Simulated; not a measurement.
**Simulated STM of Al(321)**

Aim: Tersoff-Hamann images and vacuum spectra of Al(321).

Method: plane-wave DFT, r2SCAN, built-in PAW, in the first sound run; inputs show where later runs differ.

### 1. The starting structure

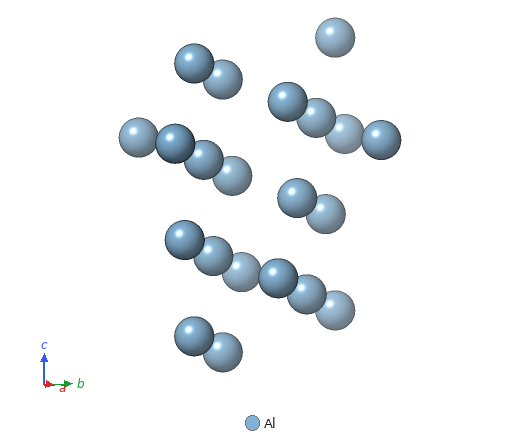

The cell as given, from the side, with the c axis up (aluminium light blue). Some periodic images of atoms are drawn too.

The cell holds 17 atoms: 17 Al. Cell: a = 4.960 Å, b = 6.404 Å, c = 25.659 Å, α = 90.0°, β = 90.0°, γ = 105.0°. Vacuum lies along c.

### 2. Relaxing the slab

The structure is relaxed first, because levels and dipoles at a surface follow the positions of the outer atoms.

Contents of input.yaml:

```yaml
crystal:
  lattice:
    - [4.96021673, 0.0, 0.0]
    - [-1.65340558, 6.18647719, 0.0]
    - [0.0, 0.0, 25.659264238]
  atoms:
    - { symbol: Al, position: [0.28571429, 0.35714286, 0.3312643699] }
    - { symbol: Al, position: [0.71428571, 0.14285714, 0.3523563237] }
    - { symbol: Al, position: [0.14285714, 0.92857143, 0.3734482774] }
    - { symbol: Al, position: [0.57142857, 0.71428571, 0.3945402312] }
    - { symbol: Al, position: [0.0, 0.5, 0.415632185] }
    - { symbol: Al, position: [0.42857143, 0.28571429, 0.4367241387] }
    - { symbol: Al, position: [0.85714286, 0.07142857, 0.4578160925] }
    - { symbol: Al, position: [0.28571429, 0.85714286, 0.4789080462] }
    - { symbol: Al, position: [0.71428571, 0.64285714, 0.5] }
    - { symbol: Al, position: [0.14285714, 0.42857143, 0.5210919538] }
    - { symbol: Al, position: [0.57142857, 0.21428571, 0.5421839075] }
    - { symbol: Al, position: [0.0, 0.0, 0.5632758613] }
    - { symbol: Al, position: [0.42857143, 0.78571429, 0.584367815] }
    - { symbol: Al, position: [0.85714286, 0.57142857, 0.6054597688] }
    - { symbol: Al, position: [0.28571429, 0.35714286, 0.6265517226] }
    - { symbol: Al, position: [0.71428571, 0.14285714, 0.6476436763] }
    - { symbol: Al, position: [0.14285714, 0.92857143, 0.6687356301] }
kpoints:
  mp_grid: { grid: [6, 5, 1] }
hamiltonian:
  xc: r2scan
scf:
  occupations: { method: fermi_dirac, width: 0.1 }
  convergence: { dr2_threshold: 1.0e-08 }
efield:
  axis: 3
  dipole_correction: true
  ramp_position: 0.97
  ramp_width: 0.06
relax:
  f_tol: 0.015
  max_steps: 90
  constraints: [{ sites: [0, 1, 2, 3, 4] }]
output:
  write_potential: true
  write_density: true
  volumetric_format: npy
```

The run is started by

```bash
dft run input.yaml --threads 2 --pin off --max-ram 3072MiB --backend cpu --events-out ev --progress --plain --runs-dir out
```

Numbers of over 12 decimals in the logs are rounded to 6 here.

The program printed:

```text
Engine: dft, x86_64-unknown-linux-gnu
Pseudopotentials: kind: paw
Pseudopotential: Al, paw, valence charge 3, recommended cutoff 500 eV (meta_gga), Al.paw
Functional definition: r2SCAN
  parameter k0 = 0.174
  parameter k1 = 0.065
  parameter a1 = 4.9479
  exchange = r2scan_x(k0 = k0, k1 = k1, a1 = a1)
  correlation = r2scan_c
Crystal: 17 atoms, lattice volume = 787.387 Å³
Basis set: ecut = 500 eV, 19955 PW (Γ), exchange–correlation on 160×192×768 points (64 copies of the dense FFT grid, shifted against one another)
Bands: 43, of which v1, the nominal top of the filled ones, is band 26 counted from 1 (25 counted from 0)
Symmetry: 1 space group operations
k-points: 16 of 30 (time reversal used)
Non-local potential: Al, projectors of the file, l = 0: 2, l = 1: 2, l = 2: 1
PAW form: soft (Blöchl's): semilocal exchange-correlation on the pseudo side does not see the compensation charge
PAW frozen core: Al, regenerated for the run's functional (the file was generated under x = pbe(κ = 0.804, μ = 0.219515), c = pbe(β = 0.066725))
PAW one-centre angular grid: Al, 302 points (default); XC on 160 Gauss nodes
Initial density: superposition of atomic densities (neutral atoms: chi_scale 0, normalization atom), corrected by the library's trained network
Initial wavefunctions: pseudopotential atomic-orbital guess
Functional: x = r2scan, c = r2scan; τ floored in thin density (d = 2e-4 eV/Å³)
SCF iter   1: F=—  HF=-9182.514749 eV  |F-HF|=—  |Δ(HF+E_count)|=         —  Δρ=2.31e-3  dr2=8.19e-2  dr2_τ=5.68e-2  ethr=1.77e-3  p=-0.000 e·Å  D=-1.87e-10 V/Å  ΔV_dip=0.00 eV  dr2_dipole=2.75e-7  V_vac-E_F(+/−)=4.01/4.01 eV  ⟨swp⟩=12.4  Hψ=4702  notcnv=0  defer=4
efield: sawtooth ramp at fractional position 0.9700 (set: `efield.ramp_position`, or a place that a band, a saddle search or an elastic batch's reference lends), width 0.0600; the density the first Hamiltonian is built on has a dipole p = -0.000 e·Å; the dipole correction subtracts the counter field D = -1.87e-10 V/Å, which shifts the + side's vacuum level by +0.00 eV against the − side's; the planar-averaged density in the ramp window peaks in size at 2.9e-6 e/Å³
preconditioner: auto → LDOS  [metal: Δε(μ)=0.017 eV  Ē_g=6.572 eV  σ=0.100 eV  W_gap=0.04  n_scr=68 (ndim 8)  ℏωp=9.5 eV  f_vac=0.514  D(μ)=6.19/eV (n_scr^D=18)  β→1.0]
SCF iter   2: F=—  HF=-9182.616074 eV  |F-HF|=—  |Δ(HF+E_count)|=   1.01e-1  Δρ=7.00e-4  dr2=4.78e-3  dr2_τ=3.10e-5  ethr=1.61e-4  p=-0.000 e·Å  D=-1.50e-5 V/Å  ΔV_dip=0.00 eV  dr2_dipole=1.17e-6  V_vac-E_F(+/−)=4.21/4.21 eV  ⟨swp⟩=2.4  Hψ=1488  notcnv=0  defer=23
SCF iter   3: F=—  HF=-9182.617475 eV  |F-HF|=—  |Δ(HF+E_count)|=   1.40e-3  Δρ=1.84e-4  dr2=6.29e-4  dr2_τ=2.45e-6  ethr=9.38e-6  p=0.000 e·Å  D=1.73e-5 V/Å  ΔV_dip=-0.00 eV  dr2_dipole=3.35e-7  V_vac-E_F(+/−)=4.22/4.22 eV  ⟨swp⟩=2.1  Hψ=1193  notcnv=0  defer=23
SCF iter   4: F=—  HF=-9182.617551 eV  |F-HF|=—  |Δ(HF+E_count)|=   7.60e-5  Δρ=3.85e-5  dr2=1.60e-5  dr2_τ=8.96e-8  ethr=1.23e-6  p=-0.000 e·Å  D=-3.58e-6 V/Å  ΔV_dip=0.00 eV  dr2_dipole=5.61e-9  V_vac-E_F(+/−)=4.23/4.23 eV  ⟨swp⟩=2.2  Hψ=1011  notcnv=0  defer=23
SCF iter   5: F=—  HF=-9182.617563 eV  |F-HF|=—  |Δ(HF+E_count)|=   1.28e-5  Δρ=1.00e-5  dr2=1.46e-6  dr2_τ=5.44e-9  ethr=3.14e-8  p=0.000 e·Å  D=1.25e-6 V/Å  ΔV_dip=-0.00 eV  dr2_dipole=2.02e-11  V_vac-E_F(+/−)=4.23/4.23 eV  ⟨swp⟩=2.8  Hψ=1309  notcnv=0  defer=23
SCF iter   6: F=—  HF=-9182.617608 eV  |F-HF|=—  |Δ(HF+E_count)|=   4.46e-5  Δρ=2.37e-6  dr2=7.41e-8  dr2_τ=3.11e-10  ethr=2.87e-9  p=-0.000 e·Å  D=-9.70e-8 V/Å  ΔV_dip=0.00 eV  dr2_dipole=3.17e-12  V_vac-E_F(+/−)=4.24/4.24 eV  ⟨swp⟩=2.0  Hψ=1084  notcnv=0  defer=23
SCF iter   7: F=-9182.617608 eV  HF=-9182.617608 eV  |F-HF|=6.17e-10  |Δ(HF+E_count)|=   4.36e-8  Δρ=4.47e-7  dr2=3.37e-9  dr2_τ=1.46e-11  ethr=1.96e-11  p=0.000 e·Å  D=2.21e-8 V/Å  ΔV_dip=-0.00 eV  dr2_dipole=2.20e-13  V_vac-E_F(+/−)=4.24/4.24 eV  ⟨swp⟩=11.0  Hψ=4758  notcnv=0
SCF 1 converged in 7 iterations: F = -9182.617608 eV  dr2 = 3.37e-9
  greatest PAW one-centre occupation: 0.495 electrons in one spin orbital (limit 2), on the Al atom at site 16 (counted from 0), in its partial waves of l = 0
relax step   1: F+E_penalty+E_count = -9182.61760803 eV  Δ(F+E_penalty+E_count) = +0.000e0 eV  max|allowed force component| = 4.938e-1 eV/Å  Δτ_max = 0.0000 Å  (7 SCF iters, accepted)
Initial density: handed on by an earlier stage of this run
Initial wavefunctions: those handed on with the density
iter 1 solved again at ethr=1.66e-4 eV; its pass at ethr=3.10e-3 eV (dr2=8.45e-2 eV) is discarded
SCF iter   1: F=—  HF=-9182.707052 eV  |F-HF|=—  |Δ(HF+E_count)|=         —  Δρ=1.79e-3  dr2=9.73e-2  dr2_τ=2.32e-3  ethr=1.66e-4  p=0.000 e·Å  D=3.12e-8 V/Å  ΔV_dip=-0.00 eV  dr2_dipole=4.14e-4  V_vac-E_F(+/−)=4.28/4.28 eV  ⟨swp⟩=1.8  Hψ=3234  notcnv=0  defer=21
efield: sawtooth ramp at fractional position 0.9700 (set: `efield.ramp_position`, or a place that a band, a saddle search or an elastic batch's reference lends), width 0.0600; the density the first Hamiltonian is built on has a dipole p = 0.000 e·Å; the dipole correction subtracts the counter field D = 3.12e-8 V/Å, which shifts the + side's vacuum level by -0.00 eV against the − side's; the planar-averaged density in the ramp window peaks in size at 1.7e-7 e/Å³
eigensolver tolerance schedule calibrated: the retry pair's looser diagonalisation under-reported the residual by θ = 0.13 (0.10/decade); ethr = c·dr2/N_el runs at the constant in force after the calibration composes with the one it found (an armed cap, an earlier calibration), c = 9.4e-2
preconditioner: auto → LDOS  [metal: Δε(μ)=0.060 eV  Ē_g=6.646 eV  σ=0.100 eV  W_gap=0.15  n_scr=68 (ndim 8)  ℏωp=9.5 eV  f_vac=0.520  D(μ)=5.86/eV (n_scr^D=18)  β→1.0]
SCF iter   2: F=—  HF=-9182.738581 eV  |F-HF|=—  |Δ(HF+E_count)|=   3.15e-2  Δρ=6.65e-4  dr2=1.50e-2  dr2_τ=5.44e-5  ethr=1.66e-4  p=0.019 e·Å  D=4.29e-3 V/Å  ΔV_dip=-0.11 eV  dr2_dipole=7.78e-4  V_vac-E_F(+/−)=4.17/4.28 eV  ⟨swp⟩=2.0  Hψ=1213  notcnv=0  defer=21
SCF iter   3: F=—  HF=-9182.737164 eV  |F-HF|=—  |Δ(HF+E_count)|=   1.42e-3  Δρ=1.52e-4  dr2=5.54e-4  dr2_τ=1.95e-6  ethr=2.77e-5  p=0.002 e·Å  D=4.36e-4 V/Å  ΔV_dip=-0.01 eV  dr2_dipole=7.44e-7  V_vac-E_F(+/−)=4.26/4.27 eV  ⟨swp⟩=2.3  Hψ=1156  notcnv=0  defer=21
SCF iter   4: F=—  HF=-9182.737285 eV  |F-HF|=—  |Δ(HF+E_count)|=   1.20e-4  Δρ=3.51e-5  dr2=1.92e-5  dr2_τ=1.20e-7  ethr=1.02e-6  p=0.001 e·Å  D=1.58e-4 V/Å  ΔV_dip=-0.00 eV  dr2_dipole=2.75e-7  V_vac-E_F(+/−)=4.27/4.27 eV  ⟨swp⟩=2.5  Hψ=1089  notcnv=0  defer=21
[...]
SCF iter   3: F=—  HF=-9182.759706 eV  |F-HF|=—  |Δ(HF+E_count)|=   4.86e-6  Δρ=7.54e-6  dr2=1.65e-6  dr2_τ=5.92e-9  ethr=3.68e-8  p=0.002 e·Å  D=5.31e-4 V/Å  ΔV_dip=-0.01 eV  dr2_dipole=2.81e-7  V_vac-E_F(+/−)=4.27/4.28 eV  ⟨swp⟩=2.5  Hψ=1140  notcnv=0  defer=33
SCF iter   4: F=—  HF=-9182.759750 eV  |F-HF|=—  |Δ(HF+E_count)|=   4.45e-5  Δρ=1.78e-6  dr2=9.77e-8  dr2_τ=2.71e-10  ethr=3.24e-9  p=0.002 e·Å  D=5.43e-4 V/Å  ΔV_dip=-0.01 eV  dr2_dipole=3.46e-8  V_vac-E_F(+/−)=4.27/4.28 eV  ⟨swp⟩=2.5  Hψ=1054  notcnv=0  defer=33
SCF iter   5: F=-9182.759750 eV  HF=-9182.759750 eV  |F-HF|=3.86e-10  |Δ(HF+E_count)|=   3.18e-8  Δρ=5.90e-7  dr2=6.42e-9  dr2_τ=2.13e-11  ethr=1.96e-11  p=0.002 e·Å  D=5.45e-4 V/Å  ΔV_dip=-0.01 eV  dr2_dipole=5.22e-11  V_vac-E_F(+/−)=4.27/4.28 eV  ⟨swp⟩=10.2  Hψ=4465  notcnv=0
SCF 5 converged in 5 iterations: F = -9182.759750 eV  dr2 = 6.42e-9
relax step   5: F+E_penalty+E_count = -9182.75975007 eV  Δ(F+E_penalty+E_count) = -1.295e-4 eV  max|allowed force component| = 1.305e-3 eV/Å  Δτ_max = 0.0142 Å  (5 SCF iters, accepted)
NSCF: frozen V_eff on 16 k-points
the band table was solved once a step of the walk had ended and its energy, with any forces and stress, was formed, with the checks that follow a solve (5170 applications of the Hamiltonian). They found nothing against the state; the energy, forces and stress were not computed again (output.eigenvalues in the input reference)
iter 1 solved again at ethr=1.26e-11 eV; its pass at ethr=3.10e-3 eV (dr2=6.41e-9 eV) is discarded
SCF iter   1: F=—  HF=-9182.759750 eV  |F-HF|=—  |Δ(HF+E_count)|=         —  Δρ=5.90e-7  dr2=6.42e-9  dr2_τ=2.13e-11  ethr=1.26e-11  p=0.002 e·Å  D=5.45e-4 V/Å  ΔV_dip=-0.01 eV  dr2_dipole=5.22e-11  V_vac-E_F(+/−)=4.27/4.28 eV  ⟨swp⟩=1.0  Hψ=2629  notcnv=0
efield: sawtooth ramp at fractional position 0.9700 (kept from the solve that this one continues, or follows in the run), width 0.0600; the density the first Hamiltonian is built on has a dipole p = 0.002 e·Å; the dipole correction subtracts the counter field D = 5.45e-4 V/Å, which shifts the + side's vacuum level by -0.01 eV against the − side's; the planar-averaged density in the ramp window peaks in size at 1.0e-7 e/Å³
preconditioner: auto → LDOS  [metal: Δε(μ)=0.046 eV  Ē_g=6.670 eV  σ=0.100 eV  W_gap=0.11  n_scr=68 (ndim 8)  ℏωp=9.5 eV  f_vac=0.522  D(μ)=5.81/eV (n_scr^D=18)  β→1.0]
SCF iter   2: F=-9182.759750 eV  HF=-9182.759750 eV  |F-HF|=2.60e-10  |Δ(HF+E_count)|=   2.51e-9  Δρ=2.90e-7  dr2=1.81e-9  dr2_τ=8.10e-12  ethr=1.26e-11  p=0.002 e·Å  D=5.46e-4 V/Å  ΔV_dip=-0.01 eV  dr2_dipole=3.40e-12  V_vac-E_F(+/−)=4.27/4.28 eV  ⟨swp⟩=9.9  Hψ=4140  notcnv=0
SCF 6 converged in 2 iterations: F = -9182.759750 eV  dr2 = 1.81e-9
NSCF: frozen V_eff on 16 k-points
the band table was solved once a step of the walk had ended and its energy, with any forces and stress, was formed, with the checks that follow a solve (3875 applications of the Hamiltonian). They found nothing against the state; the energy, forces and stress were not computed again (output.eigenvalues in the input reference)
WARN: The output density's exchange-correlation potential varies sharply where the density is thin. Do not read a vacuum level from v_tot or v_xc, or from such a field of the output density. On a cell that repeats whose density bears no net charge and no dipole along the vacuum's axis use v_es (v_loc + v_h of the components); under efield.dipole_correction with no amplitude use v_es + v_field, which holds any externa [...]
SCF converged after 2 iterations
Free energy (F): -9182.759750 eV
Harris-Foulkes:  -9182.759750 eV  (|F-HF|=2.60e-10)
Internal energy: -9182.561509 eV  (E = F + TS)
E sigma→0 (E₀):  -9182.660630 eV
Entropy (-TS):   -0.198241 eV (-11.661 meV/atom)
Fermi energy:    0.125157 eV
Dipole field:    D = 0.000545 V/Å  (p = 0.002370 e·Å, saw-weighted, corrected)
Work function:   Φ+ = 4.2681 eV   Φ− = 4.2821 eV
Levels:          The Fermi level and band energies are counted from a zero that moves with the ramp; work functions are not
--- Per-component energies (eV) ---
  E_band       = -217.512531
  E_kinetic    = 374.896566
  E_local      = -13398.492578  (includes V_loc(G=0)·N_el)
  E_nonlocal   = 166.173535
  E_hartree    = 6595.351486
  E_xc         = -613.085220
  E_vxc        = -513.996635  (∫ρ·V_xc dr)
  E_paw        = -8042.081956  (= ΣΔE_a)
  E_vpaw       = -57.308318  (= ΣTr[D̂ρ^β])
  E_aug_tail   = -0.000013  (compensation charges beyond the density's cutoff)
  E_vtau       = 20.509734  (kinetic-family band-sum trace: ∫τ·v_τ [+ j·A + Jᵃ·Aᵃ] dr)
  E_efield     = 0.000001  (sawtooth field / dipole correction)
  E_vefield    = 0.002157  (∫n·V_field dr)
  E_ewald      = 5735.698508
  E_core_change = -1.021837  (= ΣΔE_core)
  E_smearing   = -0.198241  (= −TS)
  E_closure    = -0.000000  (closes the sum)
  Σ components = -9182.759750   (vs F -9182.759750, Δ=0.00e0)
--- Forces (eV/Å), atoms counted from 1 ---
  atom   1  Al     0.01299526    -0.13148163     0.36002664
  atom   2  Al     0.03919295     0.18532706     0.10080429
  atom   3  Al    -0.00324485    -0.05114084     0.15229404
  atom   4  Al     0.00213597    -0.03819961    -0.29070183
  atom   5  Al    -0.05458169     0.03624182    -0.32185530
  atom   6  Al     0.00033699     0.00018922    -0.00018184
  atom   7  Al    -0.00028780     0.00038983    -0.00028767
  atom   8  Al     0.00050903     0.00001239     0.00005703
  atom   9  Al    -0.00020756     0.00003616    -0.00021539
  atom  10  Al     0.00104636    -0.00007425    -0.00033940
  atom  11  Al     0.00015670     0.00015854     0.00005947
  atom  12  Al     0.00051380    -0.00038211     0.00020639
  atom  13  Al     0.00065850    -0.00065264     0.00009067
  atom  14  Al     0.00002107    -0.00131806     0.00065488
  atom  15  Al    -0.00038238     0.00092620    -0.00041282
  atom  16  Al     0.00081481    -0.00055750    -0.00045185
  atom  17  Al     0.00032028     0.00052881     0.00026966
  max |Σ_I F_I| component: 1.70e-5 eV/Å
--- Band table (eV; the first three rows and the last of 16) ---
  k-point 0: bands = [... 22 lower, -1.0718, -0.8538, -0.3059, -0.0140, 0.5311, 0.9078, 1.0240, 1.1384, ... 13 higher]
  k-point 1: bands = [... 22 lower, -1.0578, -0.6392, -0.3304, -0.1378, 0.3505, 0.3986, 0.7330, 0.9556, ... 13 higher]
  k-point 2: bands = [... 22 lower, -0.9077, -0.7220, -0.4863, -0.1392, -0.0554, 0.1531, 0.6104, 0.7407, ... 13 higher]
  k-point 15: bands = [... 22 lower, -0.2775, -0.1140, -0.0604, 0.6329, 1.1758, 1.2628, 1.3796, 1.6534, ... 13 higher]
--- Relaxed structure (5 steps of the walk, 5 accepted, 0 SCFs on fresh bases) ---
  F+E_penalty+E_count = -9182.75975007 eV   max|allowed force component| = 1.305e-3 eV/Å
  atoms:
    - { symbol: Al, position: [0.28571429, 0.35714286, 0.3312643699] }
    - { symbol: Al, position: [0.714286, 0.14285714, 0.3523563237] }
    - { symbol: Al, position: [0.142857, 0.92857143, 0.373448] }
    - { symbol: Al, position: [0.57142857, 0.71428571, 0.3945402312] }
    - { symbol: Al, position: [2.7755575615628914e-17, 0.5, 0.415632] }
    - { symbol: Al, position: [0.424560, 0.284900, 0.434679] }
    - { symbol: Al, position: [0.852275, 0.065895, 0.456135] }
    - { symbol: Al, position: [0.280593, 0.851007, 0.477337] }
    - { symbol: Al, position: [0.705771, 0.632634, 0.498260] }
    - { symbol: Al, position: [0.132146, 0.418993, 0.517224] }
    - { symbol: Al, position: [0.562495, 0.202745, 0.537207] }
    - { symbol: Al, position: [-0.013170, -0.017403, 0.557731] }
    - { symbol: Al, position: [0.413793, 0.763506, 0.581506] }
    - { symbol: Al, position: [0.841496, 0.553959, 0.604514] }
    - { symbol: Al, position: [0.269347, 0.339480, 0.618328] }
    - { symbol: Al, position: [0.692675, 0.118388, 0.639981] }
    - { symbol: Al, position: [0.124883, 0.923902, 0.658439] }
```

Wall time 2 min (2 threads of AMD EPYC 9R45, shared host); peak memory 2.5 GiB.

Step by step:

```tsv
step	energy less that of the first step (eV)	largest force component (eV/Å)
1	0.0000	0.4938
2	-0.1197	0.0989
3	-0.1409	0.0232
4	-0.1420	0.0056
5	-0.1421	0.0013
```

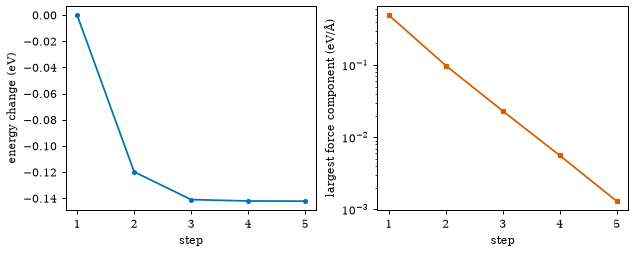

Energy and largest force along the relaxation.

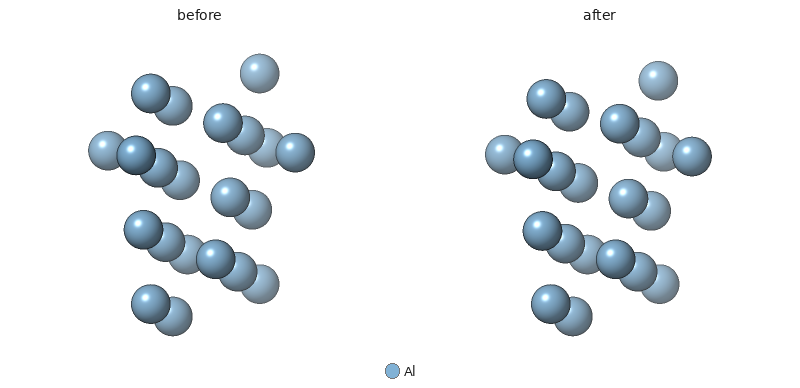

Before and after, at one scale.

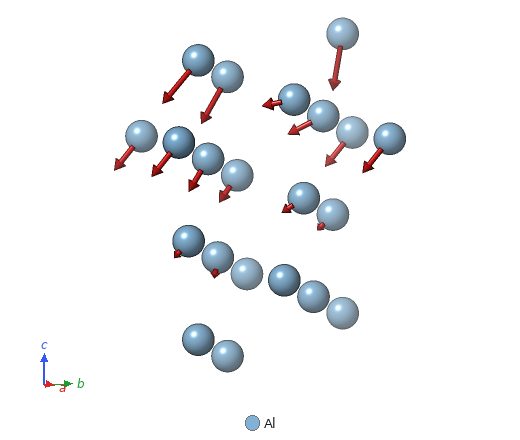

Displacements in the relaxation, exaggerated; the longest in the cell stands for 0.28 Å. Some periodic images of atoms are drawn too.

The atoms that moved most (Å):

```tsv
atom	dx	dy	dz	length
Al17	-0.081	-0.029	-0.264	0.278
Al16	-0.067	-0.151	-0.197	0.257
Al15	-0.052	-0.109	-0.211	0.243
Al12	-0.037	-0.108	-0.142	0.182
Al13	-0.037	-0.137	-0.073	0.160
Al11	-0.025	-0.071	-0.128	0.148
Al10	-0.037	-0.059	-0.099	0.121
Al14	-0.049	-0.108	-0.024	0.121
```

The relaxed structure:

```cif
data_structure
_symmetry_space_group_name_H-M 'P 1'
_symmetry_Int_Tables_number 1
_cell_length_a 4.9602
_cell_length_b 6.4036
_cell_length_c 25.6593
_cell_angle_alpha 90.000
_cell_angle_beta 90.000
_cell_angle_gamma 104.963
_cell_volume 787.39
loop_
_atom_site_label
_atom_site_type_symbol
_atom_site_fract_x
_atom_site_fract_y
_atom_site_fract_z
_atom_site_occupancy
Al1 Al 0.28571 0.35714 0.33126 1
Al2 Al 0.71429 0.14286 0.35236 1
Al3 Al 0.14286 0.92857 0.37345 1
Al4 Al 0.57143 0.71429 0.39454 1
Al5 Al 0.00000 0.50000 0.41563 1
Al6 Al 0.42456 0.28490 0.43468 1
Al7 Al 0.85227 0.06590 0.45613 1
Al8 Al 0.28059 0.85101 0.47734 1
Al9 Al 0.70577 0.63263 0.49826 1
Al10 Al 0.13215 0.41899 0.51722 1
Al11 Al 0.56249 0.20275 0.53721 1
Al12 Al 0.98683 0.98260 0.55773 1
Al13 Al 0.41379 0.76351 0.58151 1
Al14 Al 0.84150 0.55396 0.60451 1
Al15 Al 0.26935 0.33948 0.61833 1
Al16 Al 0.69267 0.11839 0.63998 1
Al17 Al 0.12488 0.92390 0.65844 1
```

Numbers from this step:

* energy at zero smearing: -9182.6606 eV
* work function, upper face: 4.268 eV
* dipole along the normal: 0.002370 e·Å

The relaxation took 5 steps and lowered the energy by 0.14 eV; the largest force on the free atoms ends at 0.0013 eV/Å.

The work function of the upper face is 4.27 eV.

[end of part 1 of 3]

[Logs are printed without paths, hosts, clocks, repeated set-up lines and the standing remarks that a program may print on its own settings, such as how far it seeks lower states.]

[Hosts, paths, dates, database ids (printed as entryN), source tags and the programs' standing remarks are cut or masked in the printed files.]
